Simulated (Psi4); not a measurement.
# H3SeSi (SMILES [SiH2][SeH]): TDA-B3LYP-star/pcseg-1 (density fitting, save jk yes)

Aim: the vertical excitations of H3SeSi. 

Program for the calculation: Psi4 1.11.

**1. The molecule**

H3SeSi: 5 atoms, total charge 0, spin state doublet. SMILES: `[SiH2][SeH]`. Geometry: relaxed at PBE0-D4/def2-TZVP.

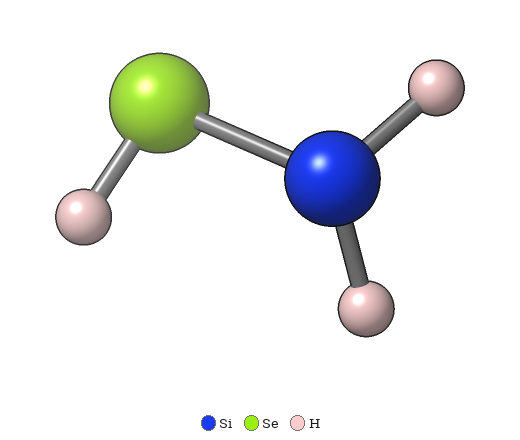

The structure, seen from a chosen angle (silicon blue, selenium green, hydrogen pink).

**2. The excited states at TDA-B3LYP-star/pcseg-1 (density fitting, save jk yes)**

h3sesi.in

```
memory 1600 MB

molecule system {
  0 2
  Si     0.060900    -0.791800     0.205800
  Se     0.776600     1.182400    -0.661900
  H     -1.304300    -0.656200     0.791600
  H      0.034200    -1.731400    -0.948800
  H      0.482600     1.923300     0.572000
  units angstrom
  symmetry c1
}

set {
  basis     pcseg-1
  reference uks
  scf_type  df
  save_jk   true
}

from psi4.driver.procrouting.response.scf_response import tdscf_excitations
E, wfn = energy("b3lyps", return_wfn=True)
states = tdscf_excitations(wfn, states=5, tda=True)
print_variables()
```

Run with:

```
$ psi4 -i h3sesi.in -o h3sesi.out -n 1
```

h3sesi.out:

```text
Psi4 1.11 release

   => Loading Basis Set <=

    Name: PCSEG-1
    Role: ORBITAL
    Keyword: BASIS

         ---------------------------------------------------------
                                   SCF
                              UKS Reference
                        1 Threads,   1525 MiB Core
         ---------------------------------------------------------

  ==> Geometry <==

    Molecular point group: c1
    Full point group: C1

    Geometry (in Angstrom), charge = 0, multiplicity = 2:

[... 146 lines left out ...]
                           Total Energy        Delta E     RMS |[F,P]|
[... 6 lines left out ...]
   @DF-UKS iter   5: -2692.27137376950031   -1.80130e-03   3.46768e-04 DIIS/ADIIS
[... 5 lines left out ...]
  Energy and wave function converged.
[... 51 lines left out ...]
    Final Occupation by Irrep:
[... 14 lines left out ...]
    Empirical Dispersion Energy =           0.0000000000000000
[... 35 lines left out ...]
**********                               WARNING                                **********
[... 73 lines left out ...]
Excited State    3 (1 A):   0.15790 au   288.55 nm f = 0.0137
[... 46 lines left out ...]
  "SCF TOTAL ENERGY"            =>   -2692.271733569726
[... 5 lines left out ...]
  Array Variable Map:
  ----------------------------------------------------------------------------
  "CURRENT DIPOLE"              =>      -0.122067758770 ... 0.250580411198 1 by 3
  "SCF DIPOLE"                  =>      -0.122067758770 ... 0.250580411198 1 by 3
  "SCF TOTAL ENERGIES"          =>   -2689.711869862924 ... -2692.271733569726 1 by 11

    Psi4 run time: 0:00:10.37
```

It took 12 s on 1 thread of Intel Xeon 6975P-C (Granite Rapids), shared host; peak memory 0.39 GiB.

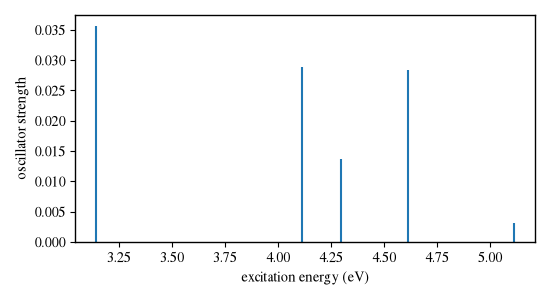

Vertical excitations as sticks.

The roots found:

```csv
excited state,energy (eV),strength,label
1,3.142,0.0357,A 1
2,4.115,0.0288,A 1
3,4.297,0.0137,A 1
4,4.611,0.0283,A 1
5,5.113,0.0031,A 1
```

**3. Summary of results**

Level: TDA-B3LYP*/pcseg-1 (density fitting, save jk yes).

```
                                                      quantity           value
                             ground-state or mean-field energy  -2692.27173 Eh
                      dipole moment (B3LYP* Kohn–Sham density)          0.71 D
HOMO energy (B3LYP* Kohn–Sham orbitals) (highest over α and β)        -5.44 eV
 LUMO energy (B3LYP* Kohn–Sham orbitals) (lowest over α and β)        -3.18 eV
                                                          ⟨S²⟩           0.752
                                      lowest excitation energy         3.14 eV
```

What this shows: The brightest of the 5 transitions from the ground state lies at 3.14 eV (395 nm, f = 0.036).
